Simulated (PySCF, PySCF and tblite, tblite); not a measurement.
# C₄H₈SSe: a path driven as ring inversion, and NMR exchange

How fast is ring inversion in C₄H₈SSe (`C1C[Se]CCS1`), and when do the exchanging lines merge?

Programs: PySCF 2.14.0 with density-fitted response routines of our own, and tblite 0.8.0. All values are computed, except where a source is named. Atoms count from 0 throughout.

### 1 The molecule as given

14 atoms, charge 0, multiplicity 1; geometry from: force field or distance geometry start.

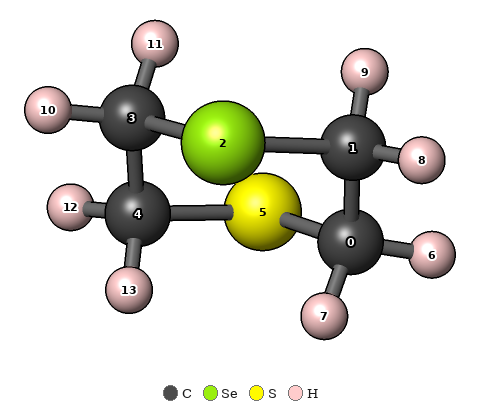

The starting geometry (carbon dark grey, selenium green, sulfur yellow, hydrogen pink), atoms numbered.

### 2 GFN2-xTB relaxation, start minimum

Job settings and geometry (Å):

```
{"job": {"xc": "GFN2-xTB", "basis": "xTB", "kind": "relax"}, "charge": 0, "multiplicity": 1}
C      1.430500    -0.635500     0.067500
C      1.336000     0.892200    -0.041900
Se    -0.157400     1.576200     0.998400
C     -1.482300     0.630500    -0.091600
C     -1.283300    -0.888000     0.027000
S      0.146400    -1.433800    -0.972900
H      2.416600    -0.958900    -0.304600
H      1.331600    -0.957100     1.129200
H      2.273700     1.325500     0.390100
H      1.252400     1.204400    -1.088900
H     -2.492600     0.880700     0.301500
H     -1.423700     0.951400    -1.139800
H     -2.188900    -1.392000    -0.373700
H     -1.159800    -1.196100     1.077400
```

Started as:

```console
> OMP_NUM_THREADS=1 python ens_run.py task.json out
```

This one command runs the whole study; its stages follow in the order run.

Output:

```text
step      E/eV     max force
  0    -518.36180    1.202
  1    -518.42221    0.516
  2    -518.44853    0.295
  3    -518.45594    0.229
  4    -518.46377    0.182
  5    -518.46772    0.180
  6    -518.47053    0.109
  7    -518.47184    0.080
  8    -518.47269    0.072
  9    -518.47332    0.095
 10    -518.47393    0.079
 11    -518.47450    0.071
 12    -518.47501    0.056
 13    -518.47547    0.058
 14    -518.47597    0.062
 15    -518.47661    0.084
 16    -518.47738    0.098
 17    -518.47804    0.073
 18    -518.47838    0.036
 19    -518.47850    0.028
 20    -518.47857    0.026
 21    -518.47863    0.017
 22    -518.47867    0.015
 23    -518.47869    0.009
 24    -518.47870    0.009
 25    -518.47871    0.009
 26    -518.47873    0.010
 27    -518.47874    0.007
 28    -518.47874    0.009
 29    -518.47875    0.011
 30    -518.47877    0.016
 31    -518.47879    0.015
 32    -518.47880    0.009
 33    -518.47881    0.009
 34    -518.47882    0.008
 35    -518.47883    0.011
 36    -518.47884    0.014
 37    -518.47886    0.010
 38    -518.47887    0.006
 39    -518.47887    0.007
 40    -518.47888    0.006
 41    -518.47888    0.003
 42    -518.47888    0.002
```

Run time: 0.18 s. Hardware: 1 thread of Intel Xeon 6975P-C, shared host.

Gain 0.117 eV; displacement 0.06 Å root mean square.

### 3 Relaxed scan, ring torsion 1 driven

Job settings and geometry (Å):

```
{"job": {"xc": "GFN2-xTB", "basis": "xTB", "coordinate": [["t", [0, 1, 2, 3], 1.0]], "kind": "drive"}, "charge": 0, "multiplicity": 1}
C      1.449642    -0.622794     0.068282
C      1.383654     0.885312    -0.032369
Se    -0.168826     1.634205     0.927423
C     -1.522598     0.612791    -0.080607
C     -1.310096    -0.881547     0.022484
S      0.151002    -1.449951    -0.907209
H      2.388718    -0.989503    -0.347736
H      1.360544    -0.959777     1.102775
H      2.261987     1.340031     0.430145
H      1.316730     1.206395    -1.073919
H     -2.484891     0.894615     0.351513
H     -1.482331     0.944142    -1.120299
H     -2.150172    -1.415465    -0.423153
H     -1.194041    -1.198927     1.060504
```

Output:

```text
point  coordinate     E/eV
  0    -44.200     -518.43741
  1    -29.900     -518.34511
  2    -15.300     -518.24219
  3     -0.500     -518.16260
  4     14.400     -518.12678
  5     29.200     -518.13640
  6     43.900     -518.17510
  7     58.100     -518.28864
```

Run time: 1.1 s. Hardware: 1 thread of Intel Xeon 6975P-C, shared host.

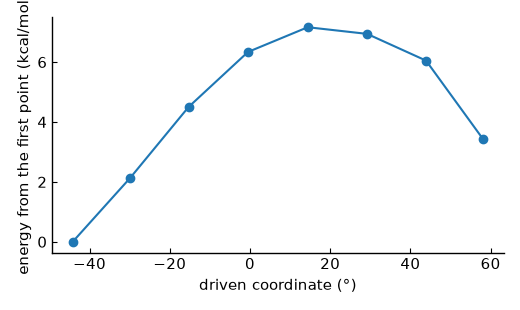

Energy along the scan.

### 4 Relaxed scan, ring torsion 3 driven

Job settings and geometry (Å):

```
{"job": {"xc": "GFN2-xTB", "basis": "xTB", "coordinate": [["t", [2, 3, 4, 5], 1.0]], "kind": "drive"}, "charge": 0, "multiplicity": 1}
C      1.357944    -0.558856    -0.466001
C      1.382818     0.648578     0.440281
Se    -0.068955     1.920725    -0.002705
C     -1.422333     0.545747    -0.449453
C     -1.311527    -0.657249     0.456311
S      0.066811    -1.768875    -0.002920
H      1.208874    -0.269596    -1.508217
H      2.291014    -1.118205    -0.389166
H      1.287111     0.360770     1.489232
H      2.310000     1.209866     0.310423
H     -2.388430     1.037451    -0.321609
H     -1.303699     0.266515    -1.498324
H     -2.200827    -1.283374     0.375678
H     -1.187678    -0.358860     1.499257
```

Output:

```text
point  coordinate     E/eV
  0    -65.200     -518.31721
  1    -51.800     -518.22385
  2    -37.300     -518.27839
  3    -24.000     -518.26032
  4    -10.600     -518.22052
  5      3.600     -518.20000
  6     17.400     -518.23167
  7     30.800     -518.26457
  8     44.200     -518.27901
  9     57.800     -518.27854
 10     71.700     -518.34874
```

Run time: 2.3 s. Hardware: 1 thread of Intel Xeon 6975P-C, shared host.

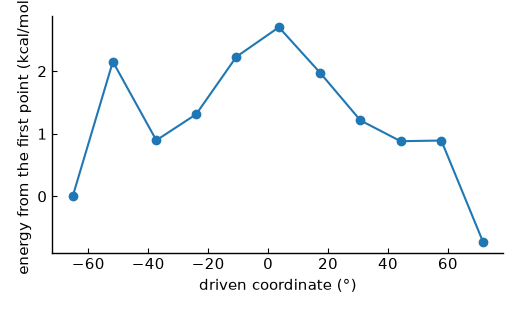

Energy along the scan.

### 5 Relaxed scan, ring torsion 0 driven

Job settings and geometry (Å):

```
{"job": {"xc": "GFN2-xTB", "basis": "xTB", "coordinate": [["t", [5, 0, 1, 2], 1.0]], "kind": "drive"}, "charge": 0, "multiplicity": 1}
C      1.258240    -0.740123     0.486736
C      1.471807     0.448253    -0.419928
Se     0.201595     1.911559    -0.011592
C     -1.339909     0.739836     0.404055
C     -1.376079    -0.469861    -0.498897
S     -0.177590    -1.760758    -0.005614
H      2.106109    -1.423839     0.432600
H      1.126476    -0.428932     1.524951
H      2.464881     0.875667    -0.269335
H      1.361282     0.172102    -1.470562
H     -1.285316     0.450155     1.455479
H     -2.225057     1.360789     0.253886
H     -1.186185    -0.195021    -1.538411
H     -2.345617    -0.965818    -0.440544
```

Output:

```text
point  coordinate     E/eV
  0     65.200     -518.31731
  1     51.900     -518.22455
  2     37.400     -518.27849
  3     24.000     -518.26037
  4     10.600     -518.22062
  5     -3.500     -518.19994
  6    -17.300     -518.23169
  7    -30.800     -518.26454
  8    -44.100     -518.27899
  9    -57.700     -518.27852
 10    -71.700     -518.34872
```

It took 2.4 s on 1 thread of Intel Xeon 6975P-C, shared host.

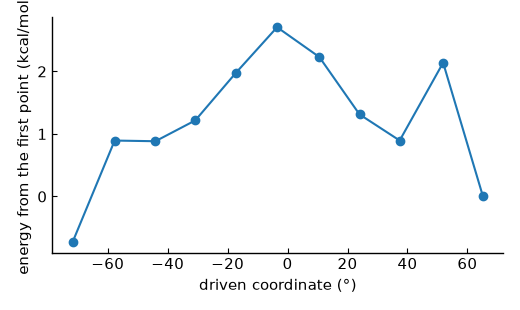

Energy along the scan.

### 6 Relaxed scan, ring torsion 3 driven

Job settings and geometry (Å):

```
{"job": {"xc": "GFN2-xTB", "basis": "xTB", "coordinate": [["t", [2, 3, 4, 5], 1.0]], "kind": "drive"}, "charge": 0, "multiplicity": 1}
C      1.360964    -0.565922    -0.470307
C      1.388876     0.648338     0.426773
Se    -0.059692     1.920526    -0.026158
C     -1.418665     0.545320    -0.454302
C     -1.305389    -0.649938     0.461349
S      0.066791    -1.768977     0.002799
H      1.212038    -0.284250    -1.514669
H      2.292689    -1.126990    -0.389479
H      1.292600     0.369066     1.478016
H      2.317563     1.206150     0.292832
H     -2.383103     1.040168    -0.325899
H     -1.306067     0.256900    -1.501383
H     -2.196757    -1.274506     0.392594
H     -1.173699    -0.342502     1.500698
```

Output:

```text
point  coordinate     E/eV
  0    -65.200     -518.31749
  1    -51.900     -518.22407
  2    -37.300     -518.27841
  3    -24.000     -518.26041
  4    -10.700     -518.21829
  5      3.500     -518.19999
  6     17.400     -518.23146
  7     30.800     -518.26454
  8     44.100     -518.27900
  9     57.800     -518.27854
 10     71.700     -518.34874
```

It took 2.2 s on 1 thread of Intel Xeon 6975P-C, shared host.

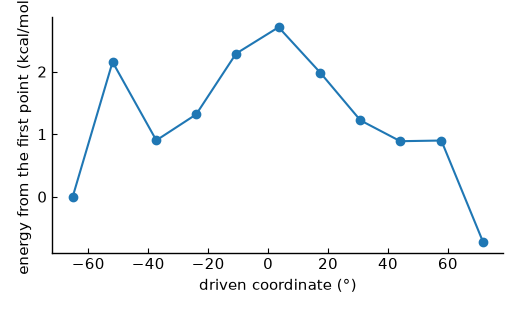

Energy along the scan.

### 7 Nudged elastic band, leg 1

Job settings and geometry (Å):

```
{"job": {"xc": "GFN2-xTB", "basis": "xTB", "kind": "neb"}, "charge": 0, "multiplicity": 1}
C      1.449642    -0.622794     0.068282
C      1.383654     0.885312    -0.032369
Se    -0.168826     1.634205     0.927423
C     -1.522598     0.612791    -0.080607
C     -1.310096    -0.881547     0.022484
S      0.151002    -1.449951    -0.907209
H      2.388718    -0.989503    -0.347736
H      1.360544    -0.959777     1.102775
H      2.261987     1.340031     0.430145
H      1.316730     1.206395    -1.073919
H     -2.484891     0.894615     0.351513
H     -1.482331     0.944142    -1.120299
H     -2.150172    -1.415465    -0.423153
H     -1.194041    -1.198927     1.060504
```

Output:

```text
image   E - E0 / eV
  0       0.0000
  1       0.1492
  2       0.3527
  3       0.2715
  4       0.2145
  5       0.1821
  6       0.1183
```

Wall time 0.91 s (1 thread of Intel Xeon 6975P-C, shared host); peak memory 0.2 GiB.

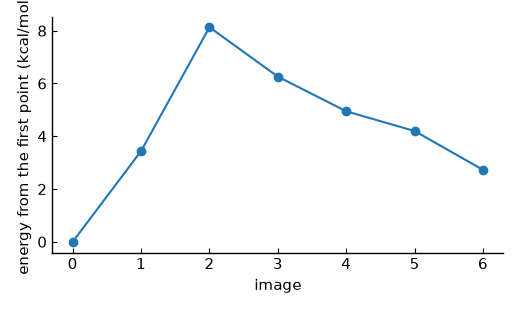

Energy along the band.

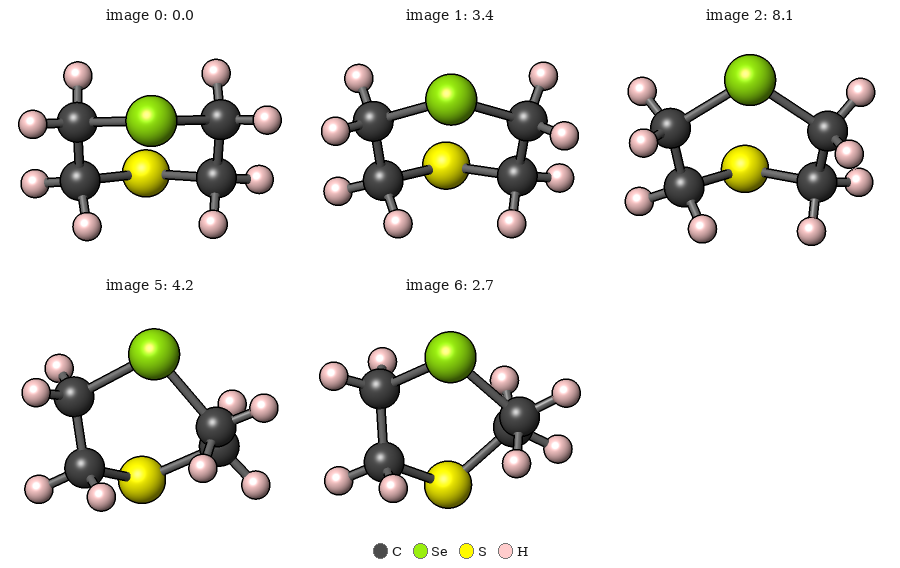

Images along the band, with energies in kcal/mol.

### 8 Saddle search, leg 1

Job settings and geometry (Å):

```
{"job": {"xc": "GFN2-xTB", "basis": "xTB", "kind": "saddle"}, "charge": 0, "multiplicity": 1}
C      1.437707    -0.643513    -0.052761
C      1.490286     0.868552     0.073366
Se    -0.192013     1.916334    -0.205526
C     -1.686540     0.597360    -0.110792
C     -1.262838    -0.843019     0.044498
S      0.090279    -1.289488    -1.090827
H      2.356804    -1.006831    -0.512091
H      1.324004    -1.120294     0.922435
H      1.849093     1.147240     1.066031
H      2.161474     1.294351    -0.674280
H     -2.317631     0.906678     0.724941
H     -2.231931     0.735913    -1.045797
H     -2.097865    -1.501812    -0.196537
H     -0.920829    -1.061471     1.057340
```

Output:

```text
step      E/eV     max force
  0    -518.12621   0.0263
  1    -518.12675   0.0755
  2    -518.12619   0.0149
  3    -518.12689   0.0265
  4    -518.12736   0.0298
  5    -518.12764   0.0226
  6    -518.12780   0.0100
  7    -518.12784   0.0066
  8    -518.12786   0.0033
lowest wavenumbers (cm-1): -104.8 37.2 199.2 286.5 322.0 415.4
```

Run time: 1.7 s. Hardware: 1 thread of Intel Xeon 6975P-C, shared host; peak memory 0.2 GiB.

Point group Cs; 1 imaginary mode, 105i cm⁻¹, carried by C1, C3, Se2, S5. It was not shown to link both ends.

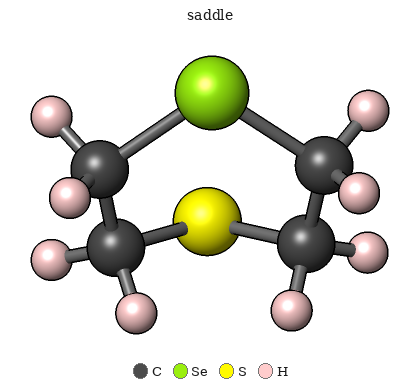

The saddle point.

### 9 Saddle search, leg 1

Job settings and geometry (Å):

```
{"job": {"xc": "GFN2-xTB", "basis": "xTB", "kind": "saddle"}, "charge": 0, "multiplicity": 1}
C      1.438789    -0.639932    -0.064178
C      1.491207     0.871735     0.072641
Se    -0.196909     1.917097    -0.176915
C     -1.689034     0.594239    -0.098720
C     -1.262909    -0.845661     0.051899
S      0.083950    -1.285071    -1.093186
H      2.352888    -1.000818    -0.535931
H      1.334099    -1.120408     0.910524
H      1.870894     1.144566     1.060035
H      2.146907     1.304680    -0.685279
H     -2.333288     0.899320     0.728796
H     -2.222253     0.733418    -1.040643
H     -2.098195    -1.503378    -0.190767
H     -0.916148    -1.069786     1.061725
```

Output:

```text
step      E/eV     max force
  0    -518.12678   0.0498
  1    -518.12649   0.0966
  2    -518.12624   0.0185
  3    -518.12672   0.0401
  4    -518.12622   0.0095
  5    -518.12664   0.0064
  6    -518.12713   0.0099
  7    -518.12744   0.0186
  8    -518.12766   0.0164
  9    -518.12778   0.0132
 10    -518.12784   0.0071
 11    -518.12786   0.0033
lowest wavenumbers (cm-1): -104.8 36.8 199.2 286.5 322.0 415.4
```

It took 2 s on 1 thread of Intel Xeon 6975P-C, shared host; peak memory 0.2 GiB.

Point group Cs; 1 imaginary mode, 105i cm⁻¹, carried by C1, C3, Se2, S5. It was not shown to link both ends.

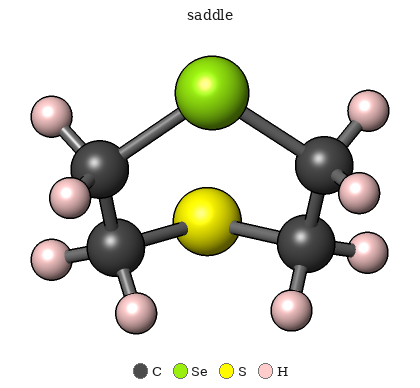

The saddle point.

### 10 Nudged elastic band, leg 5

Job settings and geometry (Å):

```
{"job": {"xc": "GFN2-xTB", "basis": "xTB", "kind": "neb"}, "charge": 0, "multiplicity": 1}
C      1.411611    -0.885751     0.314364
C      1.397411     0.518790    -0.253356
Se     0.221210     1.740137     0.750807
C     -1.487734     0.888847     0.202858
C     -1.306830    -0.536500    -0.274959
S     -0.233939    -1.501741     0.837979
H      1.811629    -1.587652    -0.421041
H      2.017450    -0.932636     1.218604
H      2.396829     0.954507    -0.201662
H      1.065277     0.538870    -1.293380
H     -2.120849     0.918411     1.090559
H     -1.935642     1.505792    -0.580119
H     -0.886749    -0.592696    -1.278571
H     -2.266931    -1.053138    -0.272036
```

Output:

```text
image   E - E0 / eV
  0       0.0000
  1       0.0456
  2       0.0811
  3       0.0393
  4       0.0006
  5      -0.0171
  6      -0.0810
```

It took 1 s on 1 thread of Intel Xeon 6975P-C, shared host; peak memory 0.2 GiB.

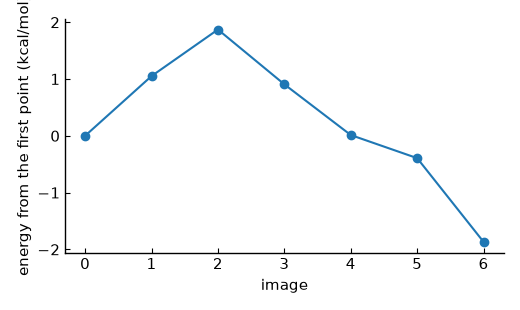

Energy along the band.

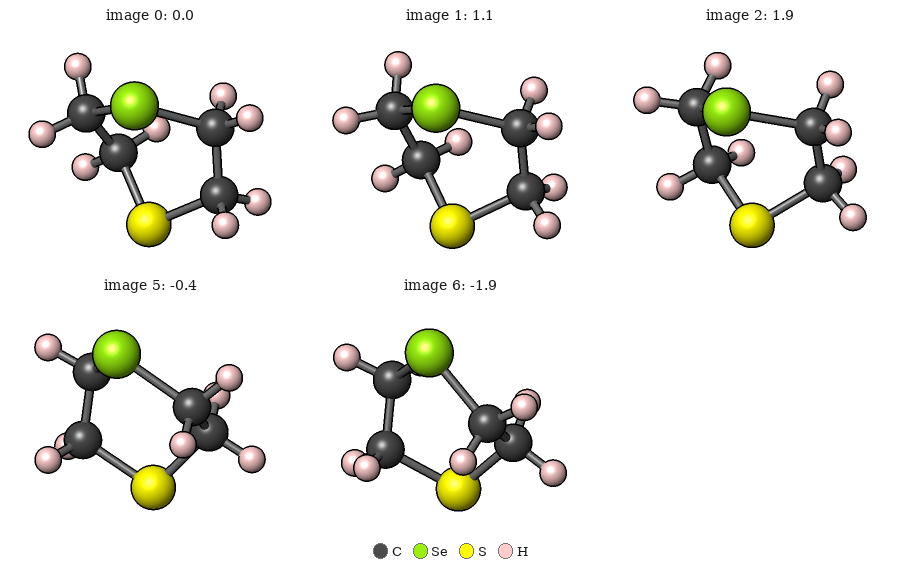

Images along the band, with energies in kcal/mol.

### 11 Saddle search, leg 5

Job settings and geometry (Å):

```
{"job": {"xc": "GFN2-xTB", "basis": "xTB", "kind": "saddle"}, "charge": 0, "multiplicity": 1}
C      1.340273    -0.821557     0.057930
C      1.483847     0.700076     0.004224
Se     0.061899     1.664977     0.969893
C     -1.415777     0.821217    -0.025627
C     -1.408313    -0.706709     0.034772
S     -0.069394    -1.403877     1.051685
H      1.215240    -1.240581    -0.941494
H      2.209781    -1.281459     0.524647
H      2.416333     1.028271     0.465202
H      1.457973     1.060694    -1.027190
H     -2.325069     1.231058     0.415384
H     -1.337661     1.172344    -1.057606
H     -1.308076    -1.137489    -0.962611
H     -2.321055    -1.086967     0.490789
```

Output:

```text
step      E/eV     max force
  0    -518.19841   0.0133
  1    -518.19865   0.0054
  2    -518.19865   0.0000
lowest wavenumbers (cm-1): -102.9 119.8 180.4 239.1 335.3 417.0
```

Wall time 1.2 s (1 thread of Intel Xeon 6975P-C, shared host); peak memory 0.2 GiB.

Point group Cs; 1 imaginary mode, 103i cm⁻¹, carried by C0, C4, C1, C3. It was not shown to link both ends.

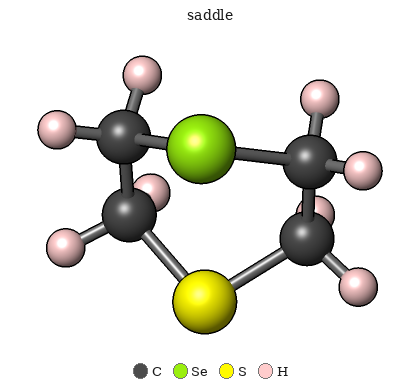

The saddle point.

### 12 Saddle search, leg 5

Job settings and geometry (Å):

```
{"job": {"xc": "GFN2-xTB", "basis": "xTB", "kind": "saddle"}, "charge": 0, "multiplicity": 1}
C      1.340738    -0.808070     0.020626
C      1.475781     0.715511     0.021844
Se     0.046879     1.637404     1.015579
C     -1.389187     0.804376    -0.045492
C     -1.430845    -0.719137     0.074371
S     -0.046924    -1.437314     1.017493
H      1.202405    -1.192891    -0.990942
H      2.220775    -1.279729     0.454495
H      2.405644     1.028401     0.498399
H      1.450476     1.112615    -0.995976
H     -2.317768     1.258151     0.302369
H     -1.216628     1.113592    -1.079425
H     -1.425670    -1.186638    -0.911159
H     -2.315675    -1.046271     0.617819
```

Output:

```text
step      E/eV     max force
  0    -518.19994   0.0711
  1    -518.19830   0.0875
  2    -518.19843   0.0483
  3    -518.19863   0.0086
  4    -518.19865   0.0064
  5    -518.19865   0.0017
lowest wavenumbers (cm-1): -102.9 119.9 180.4 239.0 335.3 417.0
```

It took 1.3 s on 1 thread of Intel Xeon 6975P-C, shared host; peak memory 0.2 GiB.

Point group Cs; 1 imaginary mode, 103i cm⁻¹, carried by C4, C0, C3, C1. It was not shown to link both ends.

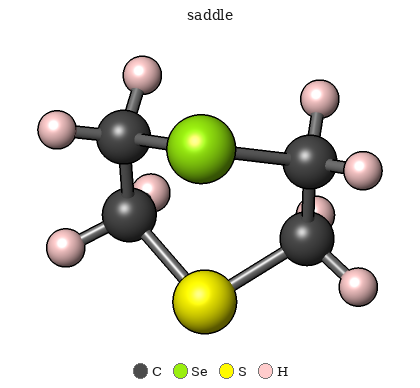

The saddle point.

### 13 Nudged elastic band, leg 7

Job settings and geometry (Å):

```
{"job": {"xc": "GFN2-xTB", "basis": "xTB", "kind": "neb"}, "charge": 0, "multiplicity": 1}
C      1.285828    -0.627058    -0.252498
C      1.555850     0.785351     0.221946
Se    -0.099551     1.755816     0.735064
C     -1.340330     0.611382    -0.281859
C     -1.460068    -0.785186     0.292829
S      0.130541    -1.510431     0.845865
H      0.880513    -0.659973    -1.263291
H      2.208067    -1.208291    -0.230064
H      2.173769     0.776748     1.120796
H      2.058803     1.365118    -0.556013
H     -2.308236     1.114808    -0.248512
H     -0.990915     0.602666    -1.316354
H     -1.896477    -1.461883    -0.445443
H     -2.081539    -0.784451     1.187620
```

Output:

```text
image   E - E0 / eV
  0       0.0000
  1       0.0602
  2       0.0811
  3       0.0389
  4       0.0005
  5      -0.0124
  6      -0.0810
```

Run time: 1.1 s. Hardware: 1 thread of Intel Xeon 6975P-C, shared host; peak memory 0.2 GiB.

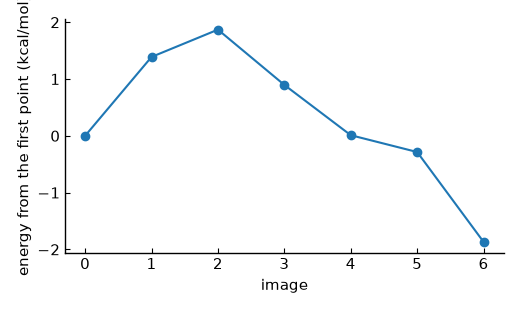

Energy along the band.

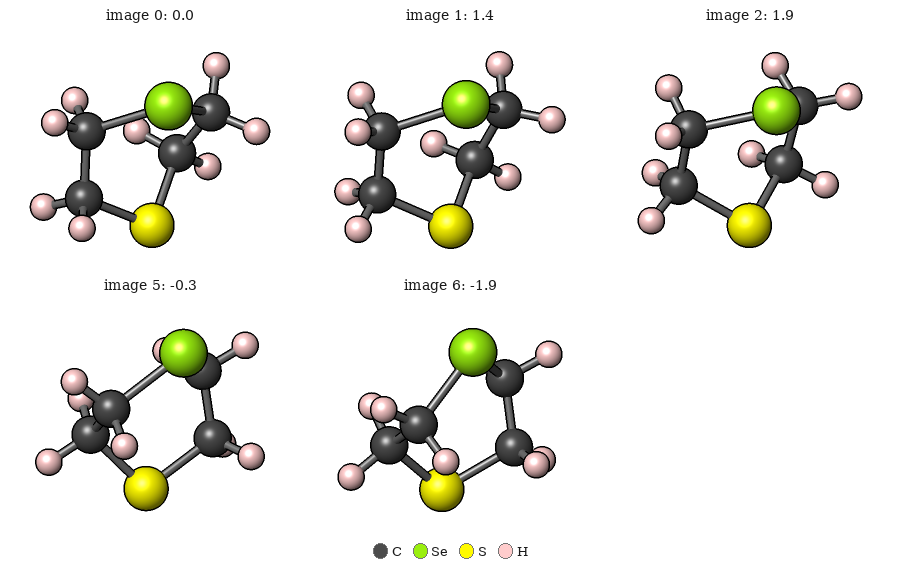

Images along the band, with energies in kcal/mol.

### 14 Saddle search, leg 7

Job settings and geometry (Å):

```
{"job": {"xc": "GFN2-xTB", "basis": "xTB", "kind": "saddle"}, "charge": 0, "multiplicity": 1}
C      1.357079    -0.801805     0.073509
C      1.468471     0.721180    -0.007108
Se     0.035942     1.675226     0.953675
C     -1.435400     0.800783    -0.025169
C     -1.391148    -0.726766     0.030536
S     -0.050218    -1.394978     1.064302
H      1.251317    -1.240230    -0.919952
H      2.231543    -1.234764     0.556269
H      2.397177     1.076082     0.441372
H      1.428202     1.063571    -1.044145
H     -2.347971     1.189000     0.428816
H     -1.379465     1.156262    -1.057034
H     -1.263656    -1.153324    -0.965428
H     -2.301875    -1.130237     0.470359
```

Output:

```text
step      E/eV     max force
  0    -518.19848   0.0085
  1    -518.19864   0.0172
  2    -518.19865   0.0014
lowest wavenumbers (cm-1): -102.9 119.5 180.5 239.1 335.3 417.0
```

Run time: 1.2 s. Hardware: 1 thread of Intel Xeon 6975P-C, shared host; peak memory 0.2 GiB.

Point group Cs; 1 imaginary mode, 103i cm⁻¹, carried by C0, C4, C1, C3. It was not shown to link both ends.

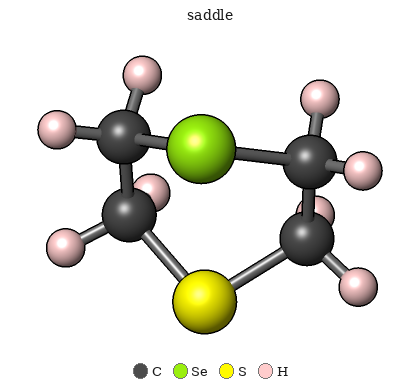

The saddle point.

(Part 1 of 4 ends here.)
